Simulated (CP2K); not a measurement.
# CH2AlNO2 (SMILES OC1=[N][AlH][O]1): PM6

Aim: the vertical ionisation energy of CH2AlNO2 at PM6, from 2 runs. 

Program for the calculation: CP2K 2026.2.

1 further run of the same task is left out (set aside as unsound or not needed).

### 1 The system as given

CH2AlNO2: 7 atoms, total charge 0, spin state singlet. As SMILES, `OC1=[N][AlH][O]1`. The shape comes from GFN2-xTB, which is rough for such elements, and wasn't checked as a minimum. This is one conformer, not always the lowest.

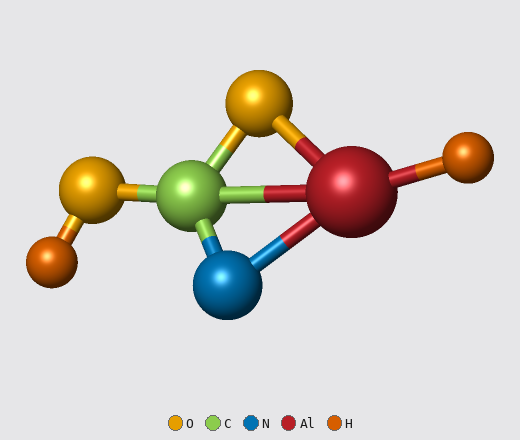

Viewed from a chosen angle; oxygen amber, carbon green, nitrogen blue, aluminium red, hydrogen orange.

### 2 Energy and gradient at PM6

File molecule.xyz:

```xyz
7

O     -0.049240     0.879560     1.657050
C     -0.017860     0.263120     0.498710
N     -1.036770    -0.342460    -0.040390
Al     0.190250    -0.666980    -1.345750
O      1.143550     0.272020    -0.150460
H     -0.942290     0.803320     2.025770
H      0.712360    -1.208590    -2.644920
```

File calc.inp:

```
&GLOBAL
  PROJECT_NAME calc
  RUN_TYPE ENERGY_FORCE
  PRINT_LEVEL MEDIUM
&END

&FORCE_EVAL
  METHOD QS
  &DFT
    &QS
      METHOD PM6
      EPS_DEFAULT 1.0E-10
      &SE
        &COULOMB
          CUTOFF [angstrom] 50
          RC_RANGE [angstrom] 0
        &END
        &EXCHANGE
          CUTOFF [angstrom] 50
          RC_RANGE [angstrom] 0
        &END
      &END
    &END
    ! no periodic images
    &POISSON
      PERIODIC NONE
      POISSON_SOLVER ANALYTIC
    &END
    ! SCF settings
    &SCF
      SCF_GUESS ATOMIC
      EPS_SCF 1.0E-07
      MAX_SCF 50
      &OT
        MINIMIZER CG
        PRECONDITIONER FULL_SINGLE_INVERSE
      &END
      &OUTER_SCF
        EPS_SCF 1.0E-07
        MAX_SCF 5
      &END
    &END
    ! extra output
    &PRINT
      &MOMENTS
        PERIODIC F
        REFERENCE COM
        MAX_MOMENT 1
      &END
      &MO_CUBES
        NLUMO 5
        NHOMO -1
        WRITE_CUBE F
      &END
      &HIRSHFELD OFF
      &END
    &END
  &END
  ! atoms, cell and kinds
  &SUBSYS
    ! box in angstrom
    &CELL
      ABC 12.2 12.1 14.7
      PERIODIC NONE
    &END
    &TOPOLOGY
      COORD_FILE_NAME molecule.xyz
      COORD_FILE_FORMAT XYZ
      &CENTER_COORDINATES
      &END
    &END
  &END
  &PRINT
    &FORCES ON
    &END
  &END
&END
```

Run with:

```console
$ OMP_NUM_THREADS=1 cp2k.psmp calc.inp > calc.out
```

Standard output, cut to the lines that bear on the results:

```text
CP2K| version string:                                       CP2K version 2026.2
[...]
 GLOBAL| Method name                                                        CP2K
[...]
 GLOBAL| Run type                                                   ENERGY_FORCE
[...]
                             - Atoms:                                          7
[...]
                             - Spherical basis functions:                     27
[...]
 Number of electrons:                                                         26
[...]
     1 OT CG       0.80E-01    0.0     0.31668904       -30.5970856972 -3.06E+01
[...]
     4 OT CG       0.30E+00    0.0     0.00000008       -35.3386631298 -1.40E-12
  *** SCF run converged in     4 steps ***
  Core-core repulsion energy [eV]:                           1729.34811659170919
  Core Hamiltonian energy [eV]:                             -1621.12941122809002
  Two-electron integral energy [eV]:                        -2139.66526553027052
  Electronic energy [eV]:                                   -2690.96204399322505
  Total energy [eV]:                                         -961.61392740151598
  Atomic reference energy [eV]:                               960.40520616971139
  Heat of formation [kcal/mol]:                               -27.87377598989487
[...]
 SE_DIPOLE| Moment [Debye]         -0.14671971       1.27089951       2.44962774
 SE_DIPOLE| Derivative [a.u.]       0.00000000       0.00000000       0.00000000
 *** WARNING in qs_scf_post_se.F:140 :: Printing of MO cube files not ***
 *** implemented for Semi-Empirical method.                           ***
 ENERGY| Total FORCE_EVAL ( QS ) energy [hartree]            -35.338663129763354
 FORCES| Atomic forces [hartree/bohr]
 FORCES|   Atom     x               y               z               |f|
 FORCES|      1  1.60229589E-02  2.39832454E-02  3.52986000E-02   4.55842344E-02
 FORCES|      2 -1.44756562E-02  2.65641366E-02  5.74118804E-02   6.48946992E-02
 FORCES|      3 -3.18866551E-02 -3.27008308E-02 -4.23417766E-02   6.22810497E-02
 FORCES|      4 -2.23669267E-02 -3.36279339E-02 -4.93959670E-02   6.38050069E-02
 FORCES|      5  6.66279609E-02  2.14467848E-02  1.61550360E-03   7.00132817E-02
 FORCES|      6 -1.57259327E-02  4.17413626E-03  1.67259133E-02   2.33341927E-02
 FORCES|      7  1.80425095E-03 -9.83953837E-03 -1.93141536E-02   2.17510544E-02
 FORCES| Sum    -3.88578059E-16  4.92661467E-16  0.00000000E+00
 FORCES| Total atomic force                                       6.27461735E-16
[...]
```

Run time: 2.2 s. Hardware: 1 thread of Intel Xeon Platinum 8259CL at 2.50GHz (Skylake/Cascade Lake), shared host; peak memory 0.19 GiB.

### 3 The doublet cation, same level

molecule.xyz is that of step 2.

File gas.inp:

```
&FORCE_EVAL
    METHOD Quickstep
    &DFT
        CHARGE 1
        MULTIPLICITY 2
        LSD T
        # Quickstep
        &QS
            METHOD PM6
            EPS_DEFAULT 1.0E-10
            &SE
                &COULOMB
                    CUTOFF [angstrom] 50
                    RC_RANGE [angstrom] 0
                &END COULOMB
                &EXCHANGE
                    CUTOFF [angstrom] 50
                    RC_RANGE [angstrom] 0
                &END EXCHANGE
            &END SE
        &END QS
        # isolated system
        &POISSON
            PERIODIC NONE
            POISSON_SOLVER ANALYTIC
        &END POISSON
        &SCF
            SCF_GUESS ATOMIC
            EPS_SCF 1.0E-07
            MAX_SCF 100
            ADDED_MOS 4
            &DIAGONALIZATION
                ALGORITHM STANDARD
            &END DIAGONALIZATION
            &MIXING
                METHOD DIRECT_P_MIXING
                ALPHA 0.4
            &END MIXING
        &END SCF
        &PRINT
            &MOMENTS
                PERIODIC F
                REFERENCE COM
                MAX_MOMENT 1
            &END MOMENTS
            &MO ON
                ENERGIES T
                OCCUPATION_NUMBERS T
                NDIGITS 6
                &EACH
                    QS_SCF 0
                &END EACH
                ADD_LAST NUMERIC
            &END MO
            &HIRSHFELD OFF
            &END HIRSHFELD
        &END PRINT
    &END DFT
    # atoms, cell and kinds
    &SUBSYS
        &CELL
            ABC [angstrom] 12.2 12.1 14.7
            PERIODIC NONE
        &END CELL
        &TOPOLOGY
            COORD_FILE_NAME molecule.xyz
            COORD_FILE_FORMAT XYZ
            &CENTER_COORDINATES
            &END CENTER_COORDINATES
        &END TOPOLOGY
    &END SUBSYS
    &PRINT
        &FORCES ON
        &END FORCES
    &END PRINT
&END FORCE_EVAL
&GLOBAL
    PROJECT gas
    RUN_TYPE ENERGY_FORCE
    PRINT_LEVEL MEDIUM
&END GLOBAL
```

Run with:

```console
$ OMP_NUM_THREADS=1 cp2k.psmp -i gas.inp > gas.out 2>&1
```

Standard output, cut to the lines that bear on the results:

```text
CP2K| version string:                                       CP2K version 2026.2
[...]
 GLOBAL| Method name                                                        CP2K
[...]
 GLOBAL| Run type                                                   ENERGY_FORCE
[...]
                             - Atoms:                                          7
[...]
                             - Spherical basis functions:                     27
[...]
 Number of electrons:                                                         13
[...]
     1 P_Mix/Diag. 0.40E+00    0.0     0.41773307       -29.4237802774 -2.94E+01
[...]
    90 DIIS/Diag.  0.78E-07    0.0     0.00000010       -34.9876347720 -9.24E-14
  *** SCF run converged in    90 steps ***
  Core-core repulsion energy [eV]:                           1729.34811659170919
  Core Hamiltonian energy [eV]:                             -1566.67268785882811
  Two-electron integral energy [eV]:                        -2229.47477749457767
  Electronic energy [eV]:                                   -2681.41007660611695
  Total energy [eV]:                                         -952.06196001440765
  Atomic reference energy [eV]:                               960.40520616971139
  Heat of formation [kcal/mol]:                               192.39984228149393
[...]
 SE_DIPOLE| Moment [Debye]          0.70805586       1.33013850       2.06922848
 SE_DIPOLE| Derivative [a.u.]       0.00000000       0.00000000       0.00000000
 ENERGY| Total FORCE_EVAL ( QS ) energy [hartree]            -34.987634772019149
 FORCES| Atomic forces [hartree/bohr]
 FORCES|   Atom     x               y               z               |f|
 FORCES|      1  2.61936222E-02  9.39271012E-03  2.45877319E-03   2.79351823E-02
 FORCES|      2  7.97311867E-02  9.03785327E-02  1.21714669E-01   1.71288651E-01
 FORCES|      3 -1.12158626E-01 -6.23837352E-02 -5.13577633E-02   1.38234972E-01
 FORCES|      4  2.93461771E-03 -5.41677828E-02 -1.02047624E-01   1.15570231E-01
 FORCES|      5  3.07867051E-02  2.13001806E-02  2.19192788E-02   4.33817207E-02
 FORCES|      6 -2.83951390E-02  5.13466054E-03  2.57570083E-02   3.86790917E-02
 FORCES|      7  9.07632786E-04 -9.65456597E-03 -1.84443418E-02   2.08381426E-02
 FORCES| Sum     1.11022302E-16 -4.16333634E-17  1.11022302E-16
 FORCES| Total atomic force                                       1.62435342E-16
[...]
```

It took 1.6 s on 1 thread of Intel Xeon Platinum 8259CL at 2.50GHz (Skylake/Cascade Lake), shared host; peak memory 0.19 GiB.

### 4 Summary of results

Level: PM6.

| quantity | value |
| --- | --- |
| singlet CH2AlNO2: total energy | -35.33866 Eh |
| singlet CH2AlNO2: dipole moment | 2.76 D |
| singlet CH2AlNO2: heat of formation at this unrelaxed shape | -27.9 kcal/mol |
| singlet CH2AlNO2: largest force on an atom | 3.600 eV/Å |
| doublet cation: total energy | -34.98763 Eh |
| doublet cation: HOMO energy (highest over α and β) | -16.71 eV |
| doublet cation: LUMO energy (lowest over α and β) | -9.01 eV |
| doublet cation: heat of formation at this unrelaxed shape | 192.4 kcal/mol |
| doublet cation: largest force on an atom | 8.808 eV/Å |
| vertical ionisation energy (to the doublet cation) | 9.552 eV |

In words: Removing an electron at fixed nuclei costs 9.55 eV (922 kJ/mol). The largest force (singlet CH2AlNO2) is 3.60 eV/Å: the shape isn't a stationary point for this species at this level.
